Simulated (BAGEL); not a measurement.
# C2H4O2 (SMILES C=C(O)O): RI-MP2/cc-pVDZ (density fitting with qzvpp-jkfit)

What is the energy change on altering one bond length of C2H4O2 at RI-MP2/cc-pVDZ (density fitting with qzvpp-jkfit)? 

The calculation is run with BAGEL 1.2.2.

9 further runs of the same task are left out: 9 set aside as unsound or not needed.

## Step 1: The system as given

The species is C2H4O2 (8 atoms), meant as a singlet with charge 0. As SMILES, `C=C(O)O`. The coordinates come from a PBE0-D4/def2-TZVP relaxation. This is one conformer, not always the lowest.

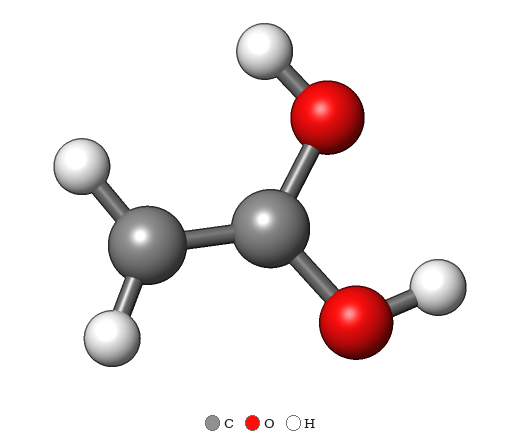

Viewed from a chosen angle; carbon grey, oxygen red, hydrogen white.

## Step 2: The energy at RI-MP2/cc-pVDZ (density fitting with qzvpp-jkfit)

Input file calc.json:

```json
{ "bagel": [

{
  "title": "molecule",
  "basis": "cc-pvdz.json",
  "df_basis": "qzvpp-jkfit",
  "angstrom": "true",
  "geometry": [
    { "atom": "C", "xyz": [      -0.861900,       0.309200,      -0.656600 ] },
    { "atom": "C", "xyz": [       0.226400,       0.062700,       0.067600 ] },
    { "atom": "O", "xyz": [       1.269600,       0.899800,       0.139400 ] },
    { "atom": "O", "xyz": [       0.450100,      -1.036800,       0.824600 ] },
    { "atom": "H", "xyz": [      -0.934000,       1.223000,      -1.225100 ] },
    { "atom": "H", "xyz": [      -1.679700,      -0.396100,      -0.683800 ] },
    { "atom": "H", "xyz": [       1.929700,       0.505200,       0.718800 ] },
    { "atom": "H", "xyz": [      -0.308000,      -1.624300,       0.759300 ] }
  ]
},

{ "title": "hf" },

{ "title": "mp2", "ncore": 4 }

]}
```

The basis set cc-pVDZ is read from a file made from the Basis Set Exchange's data (not shown).

Run with:

```bash
$ BAGEL_NUM_THREADS=1 BAGEL calc.json > calc.out
```

Log:

```text
* using 1 threads per process

  ===============================================================
  ===============================================================

  *** Geometry ***

  { "atom" : "C", "xyz" : [     -1.628755,      0.584303,     -1.240794 ] },
  { "atom" : "C", "xyz" : [      0.427834,      0.118486,      0.127745 ] },
  { "atom" : "O", "xyz" : [      2.399196,      1.700376,      0.263428 ] },
  { "atom" : "O", "xyz" : [      0.850566,     -1.959268,      1.558268 ] },
  { "atom" : "H", "xyz" : [     -1.765004,      2.311135,     -2.315103 ] },
  { "atom" : "H", "xyz" : [     -3.174173,     -0.748521,     -1.292195 ] },
  { "atom" : "H", "xyz" : [      3.646605,      0.954690,      1.358335 ] },
  { "atom" : "H", "xyz" : [     -0.582036,     -3.069482,      1.434869 ] },

  Number of auxiliary basis functions:      376

  Since a DF basis is specified, we compute 2- and 3-index integrals:
    o Being stored without compression. Storage requirement is 0.017 GB

  Number of basis functions:       76
  Number of electrons      :       32

    * METHOD: MOLECULE                             0.14

  *** RHF ***

  === Nuclear Repulsion ===
   122.3886022598

      * DIIS with orbital gradients will be used.

  === RHF iteration (cc-pvdz.json) ===
      0       -227.55921817          0.01805553           0.04
      1       -227.73236198          0.01002588           0.03
      2       -227.78208874          0.00176885           0.03
      3       -227.78386480          0.00055751           0.03
      4       -227.78406050          0.00015740           0.04
      5       -227.78408039          0.00004861           0.05
      6       -227.78408332          0.00003552           0.06
      7       -227.78408427          0.00000448           0.05
      8       -227.78408429          0.00000124           0.05
      9       -227.78408430          0.00000058           0.05
     10       -227.78408430          0.00000014           0.05
     11       -227.78408430          0.00000004           0.05
     12       -227.78408430          0.00000002           0.05
     13       -227.78408430          0.00000001           0.05
    * SCF iteration converged.

    * Permanent dipole moment:
           (    0.037428,     0.672076,    -0.367785) a.u.

    * METHOD: HF                                   0.73

  *** RHF ***

  === Nuclear Repulsion ===
   122.3886022598

      * DIIS with orbital gradients will be used.

  === RHF iteration (cc-pvdz.json) ===
      0       -227.78408430          0.00000000           0.05
    * SCF iteration converged.

    * Permanent dipole moment:
           (    0.037428,     0.672076,    -0.367785) a.u.

  === DF-MP2 calculation ===

    * freezing 4 orbitals
    * 3-index integral transformation done
    * assembly done

      MP2 correlation energy:   -0.6361673641      0.04

      MP2 total energy:       -228.4202516604

    * METHOD: MP2                                  0.16

  ===============================================================
```

Run time: 2.4 s. Hardware: 1 thread of Intel Xeon Platinum 8488C (Sapphire Rapids), shared host; peak memory 0.081 GiB.

## Step 3: The distorted shape at the same level

Input file job.json:

```json
{ "bagel" : [

{
  "title" : "molecule",
  "basis" : "cc-pvdz.json",
  "df_basis" : "qzvpp-jkfit",
  "angstrom" : true,
  "geometry" : [
    { "atom" : "C", "xyz" : [   -2.167861,    0.605000,   -1.525640 ] },
    { "atom" : "C", "xyz" : [    0.226400,    0.062700,    0.067600 ] },
    { "atom" : "O", "xyz" : [    1.269600,    0.899800,    0.139400 ] },
    { "atom" : "O", "xyz" : [    0.450100,   -1.036800,    0.824600 ] },
    { "atom" : "H", "xyz" : [   -2.239961,    1.518800,   -2.094140 ] },
    { "atom" : "H", "xyz" : [   -2.985661,   -0.100300,   -1.552840 ] },
    { "atom" : "H", "xyz" : [    1.929700,    0.505200,    0.718800 ] },
    { "atom" : "H", "xyz" : [   -0.308000,   -1.624300,    0.759300 ] }
  ]
},
{ "title" : "hf" },
{ "title" : "mp2", "ncore" : 4 }

]}
```

The basis set cc-pVDZ is read from a file made from the Basis Set Exchange's data (not shown).

Run with:

```bash
$ BAGEL_NUM_THREADS=1 BAGEL job.json > job.out
```

Log:

```text
* using 1 threads per process

  ===============================================================
  ===============================================================

  *** Geometry ***

  { "atom" : "C", "xyz" : [     -4.096664,      1.143284,     -2.883042 ] },
  { "atom" : "C", "xyz" : [      0.427834,      0.118486,      0.127745 ] },
  { "atom" : "O", "xyz" : [      2.399196,      1.700376,      0.263428 ] },
  { "atom" : "O", "xyz" : [      0.850566,     -1.959268,      1.558268 ] },
  { "atom" : "H", "xyz" : [     -4.232913,      2.870116,     -3.957351 ] },
  { "atom" : "H", "xyz" : [     -5.642082,     -0.189540,     -2.934442 ] },
  { "atom" : "H", "xyz" : [      3.646605,      0.954690,      1.358335 ] },
  { "atom" : "H", "xyz" : [     -0.582036,     -3.069482,      1.434869 ] },

  Number of auxiliary basis functions:      376

  Since a DF basis is specified, we compute 2- and 3-index integrals:
    o Being stored without compression. Storage requirement is 0.017 GB

  Number of basis functions:       76
  Number of electrons      :       32

    * METHOD: MOLECULE                             0.23

  *** RHF ***

  === Nuclear Repulsion ===
   102.1490969235

      * DIIS with orbital gradients will be used.

  === RHF iteration (cc-pvdz.json) ===
      0       -227.34486279          0.01704196           0.05
      1       -227.48997110          0.01175855           0.05
      2       -227.55974192          0.00149691           0.04
      3       -227.56220625          0.00040856           0.05
      4       -227.56241826          0.00014466           0.05
      5       -227.56245499          0.00004176           0.05
      6       -227.56245795          0.00001163           0.04
      7       -227.56245806          0.00000474           0.04
      8       -227.56245808          0.00000138           0.04
      9       -227.56245809          0.00000032           0.03
     10       -227.56245809          0.00000009           0.03
     11       -227.56245809          0.00000005           0.03
     12       -227.56245809          0.00000004           0.05
     13       -227.56245809          0.00000003           0.04
     14       -227.56245809          0.00000002           0.04
     15       -227.56245809          0.00000001           0.05
     16       -227.56245809          0.00000000           0.05
    * SCF iteration converged.

    * Permanent dipole moment:
           (    0.391951,     0.595409,    -0.134160) a.u.

    * METHOD: HF                                   0.90

  *** RHF ***

  === Nuclear Repulsion ===
   102.1490969235

      * DIIS with orbital gradients will be used.

  === RHF iteration (cc-pvdz.json) ===
      0       -227.56245809          0.00000000           0.05
    * SCF iteration converged.

    * Permanent dipole moment:
           (    0.391951,     0.595409,    -0.134160) a.u.

  === DF-MP2 calculation ===

    * freezing 4 orbitals
    * 3-index integral transformation done
    * assembly done

      MP2 correlation energy:   -0.6016647383      0.04

      MP2 total energy:       -228.1641228249

    * METHOD: MP2                                  0.16

  ===============================================================
```

Wall time 2.6 s (1 thread of Intel Xeon Platinum 8488C (Sapphire Rapids), shared host); peak memory 0.08 GiB.

## Step 4: What came out

Level: RI-MP2/cc-pVDZ (density fitting with qzvpp-jkfit), 4 core orbitals frozen.

| quantity | value |
| --- | --- |
| first shape: total energy | -228.42025 Eh |
| first shape: correlation energy (4 core orbitals frozen) | -636.2 mEh |
| distorted shape: total energy | -228.16412 Eh |
| distorted shape: correlation energy (4 core orbitals frozen) | -601.7 mEh |
| energy change with the C1–C2 bond stretched from 1.330 to 2.927 Å | 6.970 eV |

One bond (distorted shape) is far stretched, which a spin-restricted single reference describes badly; perturbation theory on it can break down and give far too much correlation. With the C1–C2 bond stretched from 1.330 to 2.927 Å the energy rises by 6.97 eV (161 kcal/mol). The first shape isn't relaxed at this level, so the change isn't measured from a minimum. A restricted reference can't describe the breaking bond well at this length.
